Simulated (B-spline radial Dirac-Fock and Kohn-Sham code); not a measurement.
Atomic Og. The calculation used Dirac partial waves in the static Dirac–Fock field with Furness–McCarthy exchange, no polarisation or absorption (a radial B-spline solver).

Before looking at the plot, say what to expect. Its caption: Differential cross section for elastic electron scattering and the Sherman function against angle at 67.4 eV and 1.20 keV, computed at the marked angles.

At 67.4 eV the cross section is 59.6 bohr²/sr at 5°, 2.1 at 90° and 2.8 at 175°, with minima near 40°, 80°, 120° and 155°; among the marked angles the Sherman function is largest in size at 80° (−0.77), though it can peak far more sharply between them at a deep minimum; the integral is 45.0 bohr². At 1.20 keV the cross section is 105 bohr²/sr at 5°, 0.27 at 90° and 1.2 at 175°, with minima near 45°, 75°, 115° and 150°; among the marked angles the Sherman function is largest in size at 80° (−0.72), though it can peak far more sharply between them at a deep minimum; the integral is 12.8 bohr². The model is rough under about 200 eV.

The result:

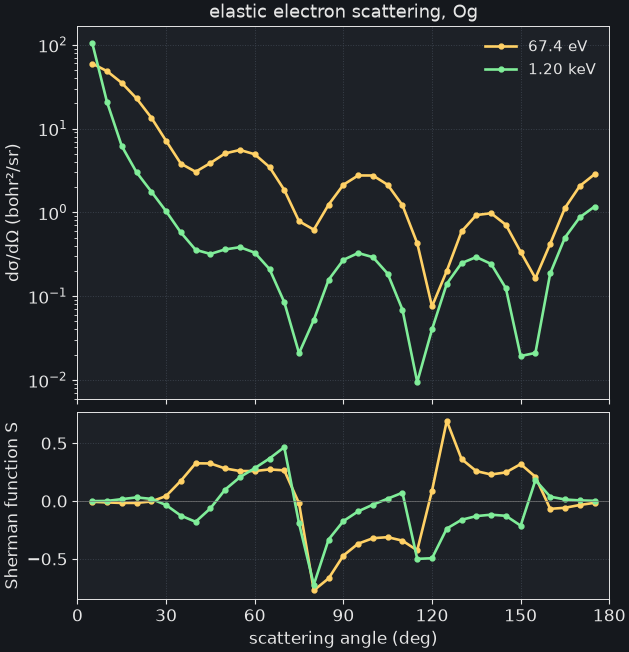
